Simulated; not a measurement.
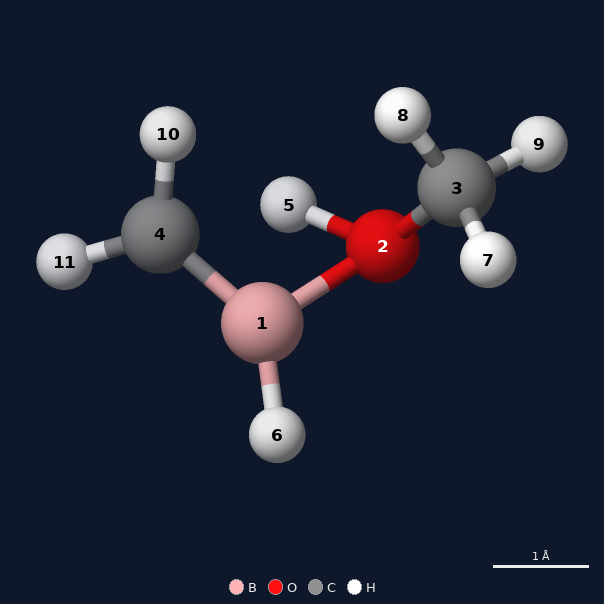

Simulated data, not a measurement (program: the program).

The view is orthographic, and the bar gives the scale. Geometry: start.

Give an XYZ file in the frame of the picture: x to the right, y up, z towards the viewer, origin at the mean of the atomic positions.

```xyz
11
C2H7BO
B   -0.58  -0.97  -0.13
O    0.69  -0.16  -0.50
C    1.48   0.46   0.50
C   -1.67  -0.03  -0.40
H   -0.31   0.29  -1.02
H   -0.43  -2.16   0.02
H    1.81  -0.30   1.22
H    0.91   1.23   1.05
H    2.36   0.93   0.04
H   -1.59   1.03  -0.11
H   -2.68  -0.32  -0.68
```

The PBE0-D4/def2-SVP run behind this (11 atoms in its input) needed 44 s on 4 threads of Arm Neoverse V1. The host was shared, so the time is rough. The program was a development build.
